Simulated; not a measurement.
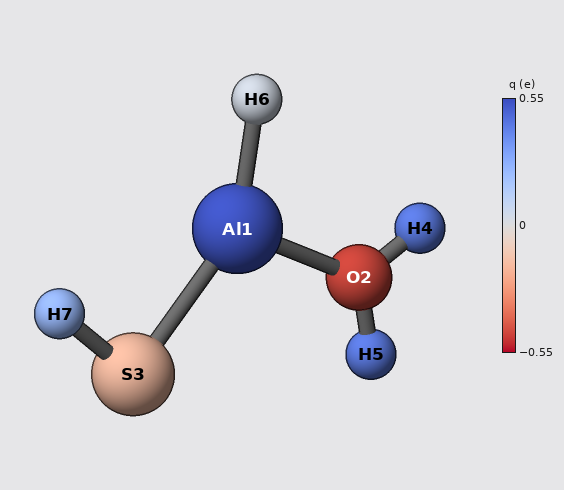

Atoms are coloured by their Mulliken charges. The species has charge +1 and is a spin singlet. The geometry was computed by an optimisation with PBE0-D4/def2-TZVP. No frequency run is at hand to confirm it as a minimum. Level of theory: RKS PBE0-D4/def2-TZVP.

Question: Which atom carries the highest charge (most positive or least negative)?

Answer: Al1 (0.52 e).

Question: And the lowest?

Answer: O2 (−0.46 e).

List the Mulliken charges.

| atom | value (e) |
| --- | --- |
| Al1 | 0.52 |
| O2 | −0.46 |
| S3 | −0.16 |
| H4 | 0.42 |
| H5 | 0.42 |
| H6 | 0.04 |
| H7 | 0.23 |

Mulliken values depend strongly on the basis set and can even reverse the polarity of a bond.

The PBE0-D4/def2-TZVP run behind this (7 atoms in its input) needed 9.5 s on 2 threads of Intel Xeon Platinum 8488C. The host was shared with other jobs. The program was a development build.
